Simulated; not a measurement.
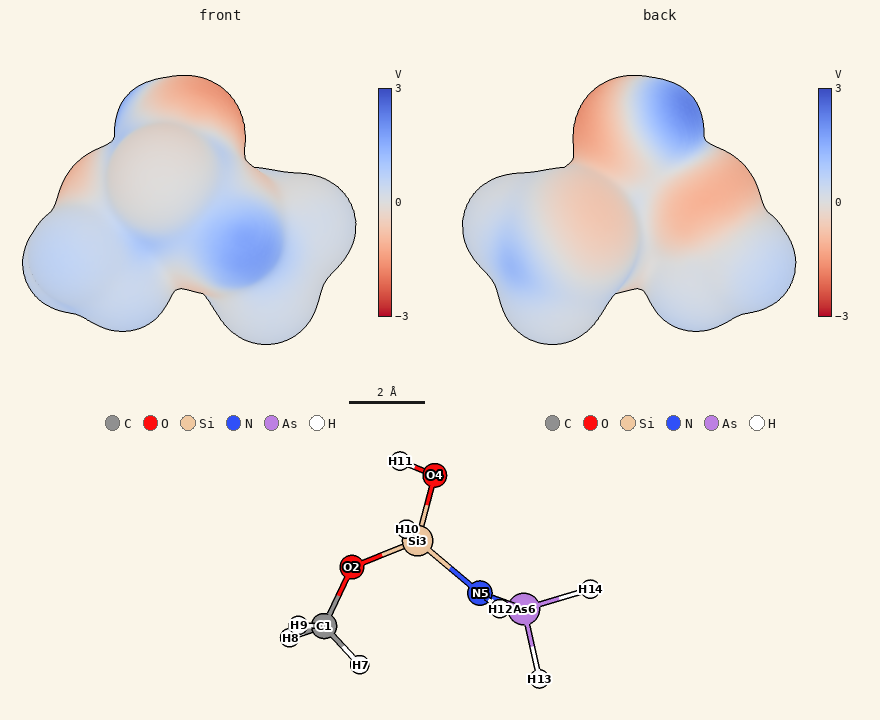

The picture shows: CH$_{8}$AsNO$_{2}$Si (SMILES CO[SiH](O)N[AsH2]). The molecular electrostatic potential painted on the density surface at 0.002 e/bohr³, seen from the front and from behind; the colour scale runs from red (negative) to blue (positive). The bare structure is drawn below in the same view.

The calculation used an electronic-structure code, RKS PBE-D4/def2-SVP.

Input

```
crystal:
  periodic: [false, false, false]
  atoms:
    - { symbol: C, position_ang: [-0.4777, -1.7521, -1.2283] }
    - { symbol: O, position_ang: [-0.8859, -1.0899, -0.031] }
    - { symbol: Si, position_ang: [0.4841, -0.3052, 0.6182] }
    - { symbol: O, position_ang: [0.3919, -0.12, 2.3242] }
    - { symbol: "N", position_ang: [0.7331, 1.3023, -0.1301] }
    - { symbol: As, position_ang: [-0.9017, 2.278, 0.1092] }
    - { symbol: H, position_ang: [-0.1445, -0.9639, -1.9872] }
    - { symbol: H, position_ang: [-1.3905, -2.1768, -1.6691] }
    - { symbol: H, position_ang: [0.237, -2.4885, -1.0377] }
    - { symbol: H, position_ang: [1.7255, -1.1117, 0.4066] }
    - { symbol: H, position_ang: [0.2304, -1.0573, 2.6885] }
    - { symbol: H, position_ang: [0.8763, 1.1679, -1.1212] }
    - { symbol: H, position_ang: [-0.335, 3.5964, -0.5021] }
    - { symbol: H, position_ang: [-0.5561, 2.6917, 1.5887] }
basis:
  gaussian: { orbitals: def2-SVP }
hamiltonian:
  xc: pbe
  dispersion: d4
relax:
  f_tol: 0.015
  max_steps: 40
output:
  orbitals: {}
```

Run with:

```sh
dft run input.yaml --threads 2 --pin off --max-ram 3072MiB --backend cpu --events-out ev --progress --plain --runs-dir out
```

The fields are those of the run's last geometry, not of the input's.

Which sites attract a positive test charge, and which a negative one?

Answer. A positive charge is drawn to the negative regions and a negative charge to the positive ones. The most negative region (about −1.5 V) lies over O4, the most positive (about +2.1 V) over H11. O4 is a likely acceptor of a hydrogen bond.

The PBE-D4/def2-SVP relaxation behind this (14 atoms in its input) took 90 s (wall time) on 2 threads of Arm Neoverse V2, with a peak memory of 0.21 GiB. The host was shared, and the program was a development build.
